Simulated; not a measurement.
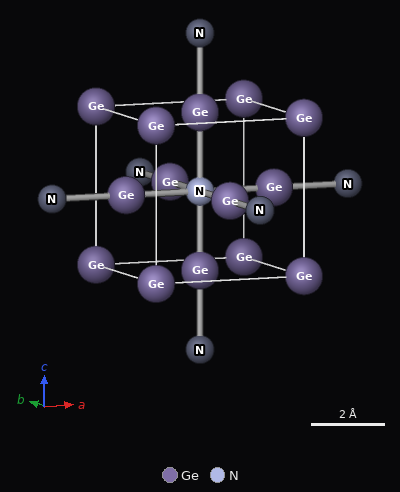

*The structure as given in the input (ball-and-stick view of the cell of the calculation, seen slightly off an axis; neighbours outside the cell are drawn fainter).*

# Single-point calculation, with input and output: Ge4N

Ge4N (Pm-3m, 5 atoms in the cell), computed with DFT, PBE, plane waves, PAW, no spin polarisation.

The structure was made by a generator, so it may or may not be a known phase.

## Output
```
Engine: dft, aarch64-unknown-linux-gnu
Pseudopotentials: kind: paw
Pseudopotential: Ge, paw, valence charge 14, recommended cutoff 820 eV (normal), Ge.paw
Pseudopotential: N, paw, valence charge 5, recommended cutoff 870 eV (normal), N.paw
Functional definition: PBE
  parameter kappa = 0.804
  parameter beta = 0.06672455060314922
  exchange = pbe_x(kappa = kappa, mu = beta*pi^2/3)
  correlation = pbe_c(beta = beta)
Crystal: 5 atoms, lattice volume = 86.782 Å³
Basis set: ecut = 870 eV, 5041 PW (Γ), exchange–correlation on 90×90×90 points (8 copies of the dense FFT grid, shifted against one another)
Bands: 37, of which v1, the nominal top of the filled ones, is band 31 counted from 1 (30 counted from 0)
Symmetry: 48 space group operations
Space group: Pm-3m (ITA 221), of the structure as read, at distance tolerance 4.4e-5 Å
k-points: 35 of 512
Non-local potential: Ge, projectors of the file, l = 0: 2, l = 1: 2, l = 2: 2, l = 3: 2
Non-local potential: N, projectors of the file, l = 0: 2, l = 1: 2, l = 2: 1, l = 3: 1
PAW form: soft (Blöchl's): semilocal exchange-correlation on the pseudo side does not see the compensation charge
PAW one-centre angular grid: Ge, 590 points (default); XC on 64 Gauss nodes
PAW one-centre angular grid: N, 194 points (default); XC on 64 Gauss nodes
Initial density: superposition of atomic densities (chi_scale 0.1, normalization cell, long waves kept (reshape's long-wave potential 0.07 eV rms))
Initial wavefunctions: pseudopotential atomic-orbital guess
Functional: x = pbe(κ = 0.804, μ = 0.2195149727645171), c = pbe(β = 0.06672455060314922)
SCF iter   1: F=—  HF=-17577.560242 eV  |F-HF|=—  |Δ(HF+E_count)|=         —  Δρ=2.01e-2  dr2=5.12e-1  ethr=3.10e-3  ⟨swp⟩=8.5  Hψ=5893  notcnv=0
preconditioner: auto → Kerker (q_TF=auto, 2.573 Å⁻¹)  [metal: Δε(μ)=0.014 eV  Ē_g=21.022 eV  σ=0.100 eV  W_gap=0.08  n_scr=26 (ndim 8)  ℏωp=31.1 eV  f_vac=0.000  D(μ)=3.45/eV (n_scr^D=26)]
SCF iter   2: F=—  HF=-17577.501742 eV  |F-HF|=—  |Δ(HF+E_count)|=   5.85e-2  Δρ=1.14e-2  dr2=1.85e-1  ethr=8.39e-4  ⟨swp⟩=2.7  Hψ=2552  notcnv=0  defer=15
SCF iter   3: F=—  HF=-17577.468481 eV  |F-HF|=—  |Δ(HF+E_count)|=   3.33e-2  Δρ=2.18e-3  dr2=8.35e-3  ethr=3.04e-4  ⟨swp⟩=2.2  Hψ=1789  notcnv=0  defer=15
SCF iter   4: F=—  HF=-17577.467990 eV  |F-HF|=—  |Δ(HF+E_count)|=   4.91e-4  Δρ=5.52e-4  dr2=4.25e-4  ethr=1.37e-5  ⟨swp⟩=2.9  Hψ=2353  notcnv=0  defer=19
SCF iter   5: F=—  HF=-17577.467991 eV  |F-HF|=—  |Δ(HF+E_count)|=   5.46e-7  Δρ=3.47e-4  dr2=8.39e-5  ethr=6.97e-7  ⟨swp⟩=2.3  Hψ=2402  notcnv=0  defer=20
SCF iter   6: F=—  HF=-17577.467888 eV  |F-HF|=—  |Δ(HF+E_count)|=   1.03e-4  Δρ=1.17e-4  dr2=1.18e-5  ethr=1.38e-7  ⟨swp⟩=3.0  Hψ=2848  notcnv=0  defer=43
SCF iter   7: F=—  HF=-17577.467886 eV  |F-HF|=—  |Δ(HF+E_count)|=   1.41e-6  Δρ=2.64e-5  dr2=6.98e-7  ethr=1.94e-8  ⟨swp⟩=2.1  Hψ=1886  notcnv=0  defer=43
SCF iter   8: F=-17577.467886 eV  HF=-17577.467886 eV  |F-HF|=3.43e-8  |Δ(HF+E_count)|=   9.57e-8  Δρ=7.17e-6  dr2=3.06e-8  ethr=1.64e-10  ⟨swp⟩=14.0  Hψ=7925  notcnv=0
SCF 1 converged in 8 iterations: F = -17577.467886 eV  dr2 = 3.06e-8
  greatest PAW one-centre occupation: 0.988 electrons in one spin orbital (limit 2), on the Ge atom at site 2 (counted from 0), in its partial waves of l = 2
SCF converged after 8 iterations
Free energy (F): -17577.467886 eV
Harris-Foulkes:  -17577.467886 eV  (|F-HF|=3.43e-8)
Internal energy: -17577.455518 eV  (E = F + TS)
E sigma→0 (E₀):  -17577.461702 eV
Entropy (-TS):   -0.012368 eV (-2.474 meV/atom)
Fermi energy:    11.582240 eV
--- Per-component energies (eV) ---
  E_band       = -405.289155
  E_kinetic    = 1937.136097
  E_local      = -3931.208228  (includes V_loc(G=0)·N_el)
  E_nonlocal   = -4775.218742
  E_hartree    = 2331.870796
  E_xc         = -795.582272
  E_vxc        = -568.492470  (∫ρ·V_xc dr)
  E_paw        = -6135.506330  (= ΣΔE_a)
  E_vpaw       = 2268.764035  (= ΣTr[D̂ρ^β])
  E_aug_tail   = -0.000704  (compensation charges beyond the density's cutoff)
  E_ewald      = -6208.946136
  E_smearing   = -0.012368  (= −TS)
  E_closure    = 0.000000  (closes the sum)
  Σ components = -17577.467886   (vs F -17577.467886, Δ=0.00e0)
--- Forces (eV/Å), atoms counted from 1 ---
  atom   1  Ge     0.00000000    -0.00000000     0.00000000
  atom   2  Ge     0.00000000    -0.00000000     0.00000000
  atom   3  Ge     0.00000000     0.00000000     0.00000000
  atom   4  Ge    -0.00000000     0.00000000     0.00000000
  atom   5  N      0.00000000    -0.00000000     0.00000000
  max |Σ_I F_I| component: 2.07e-28 eV/Å
--- Stress (GPa, compression-positive) ---
        0.070147       0.000000       0.000000
        0.000000       0.070147       0.000000
        0.000000       0.000000       0.070147
  P = ⅓ Tr σ = 0.0701 GPa (0.701 kbar)
--- Band table (eV; the first three rows and the last of 35) ---
  k-point 0: bands = ["-13.2754", "-13.2240", "-13.2240", "-13.2240", "-13.2010", "-13.2010", "-13.1826", "-13.1826", "-13.1826", "-13.1511", "-13.1511", "-13.1465", "-13.1252", "-13.1252", "-13.1252", "-12.9897", "-12.9897", "-12.9848", "-12.9848", "-12.9848", "-4.2661", "1.8732", "5.4603", "5.4603", "5.4603", "5.5609", "5.5609", "7.8004", "10.5750", "10.5750", "10.5750", "13.8354", "13.8354", "13.8354", "17.4449", "17.4449", "17.5900"]
  k-point 1: bands = ["-13.2706", "-13.2231", "-13.2205", "-13.2205", "-13.2004", "-13.1991", "-13.1834", "-13.1815", "-13.1815", "-13.1540", "-13.1507", "-13.1481", "-13.1289", "-13.1289", "-13.1252", "-12.9901", "-12.9900", "-12.9863", "-12.9863", "-12.9848", "-4.2230", "1.7744", "4.3743", "5.5264", "5.5264", "5.6065", "6.9842", "7.4387", "10.5072", "10.5072", "11.0527", "13.2896", "13.5463", "13.5463", "17.0278", "17.1279", "17.1279"]
  k-point 2: bands = ["-13.2577", "-13.2207", "-13.2106", "-13.2106", "-13.1988", "-13.1937", "-13.1856", "-13.1786", "-13.1786", "-13.1622", "-13.1526", "-13.1499", "-13.1392", "-13.1392", "-13.1252", "-12.9912", "-12.9907", "-12.9901", "-12.9901", "-12.9849", "-4.1118", "1.4293", "3.8746", "5.7005", "5.7005", "5.7239", "6.4484", "8.9334", "10.2693", "10.2693", "11.9981", "12.3732", "13.1539", "13.1539", "16.1803", "16.5136", "16.5136"]
  k-point 34: bands = ["-13.2080", "-13.2080", "-13.2080", "-13.2044", "-13.2002", "-13.2002", "-13.2002", "-13.1737", "-13.1737", "-13.1623", "-13.1623", "-13.1623", "-13.1375", "-13.1375", "-13.1375", "-12.9917", "-12.9917", "-12.9917", "-12.9871", "-12.9871", "-3.4777", "2.5968", "2.5968", "2.5968", "3.9953", "6.7244", "6.7244", "6.7244", "11.7854", "11.7854", "11.7854", "13.6729", "16.6300", "16.6300", "17.4219", "17.4219", "17.4219"]
```

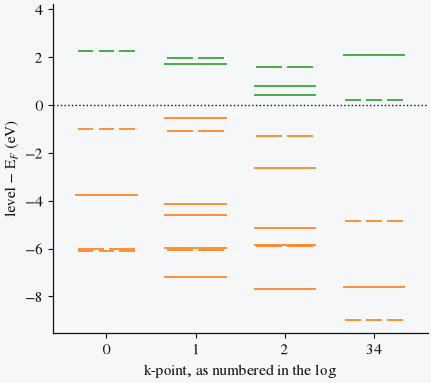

*Kohn–Sham levels near the Fermi level (dotted) at the few k-points that the log prints; levels within 0.02 eV of each other stand side by side.*

The system is metallic on the full mesh.

The run was set up as follows.

## Input
```yaml
crystal:
  lattice:
    - [4.4273402186, 0.0, 0.0]
    - [0.0, 4.4273402186, 0.0]
    - [0.0, 0.0, 4.4273402186]
  atoms:
    - { symbol: Ge, position: [0.0, 0.5, 0.5] }
    - { symbol: Ge, position: [0.5, 0.0, 0.5] }
    - { symbol: Ge, position: [0.5, 0.5, 0.0] }
    - { symbol: Ge, position: [0.0, 0.0, 0.0] }
    - { symbol: "N", position: [0.5, 0.5, 0.5] }
kpoints:
  mp_grid: { grid: [8, 8, 8] }
hamiltonian:
  xc: pbe
  pseudopotentials: { kind: paw, source: dft }
scf:
  occupations: { method: gaussian, width: 0.1 }
output:
  forces: true
  eigenvalues: true
  stress: true
```

Launch command:
```bash
dft run input.yaml --threads 1 --pin off --max-ram 2560MiB --backend cpu --events-out ev --progress --plain --runs-dir out
```

## Results in brief

```json
{"quantity": "outcome", "value": "converged"}
{"quantity": "space group (tolerance 0.01 Å)", "value": "Pm-3m (221)"}
{"quantity": "electrons treated", "value": "61"}
{"quantity": "free energy", "value": "−17577.4679 eV"}
{"quantity": "Fermi energy", "value": "11.582 eV"}
{"quantity": "gap on the k-point mesh", "value": "none (metallic)"}
{"quantity": "pressure", "value": "0.07 GPa"}
{"quantity": "largest force (length of the vector)", "value": "under 0.001 eV/Å"}
{"quantity": "hardware", "value": "1 thread of Arm Neoverse N1, 16 GiB of memory available, shared host"}
{"quantity": "wall time", "value": "37 s"}
{"quantity": "peak memory", "value": "0.55 GiB"}
```

## Notes

Settings chosen away from the usual ones: hamiltonian.pseudopotentials set to {"kind": "paw", "source": "dft"}; basis.ecutwfc removed. The cell holds an odd number of electrons but the run has no spin polarisation, so it comes out as a metal.
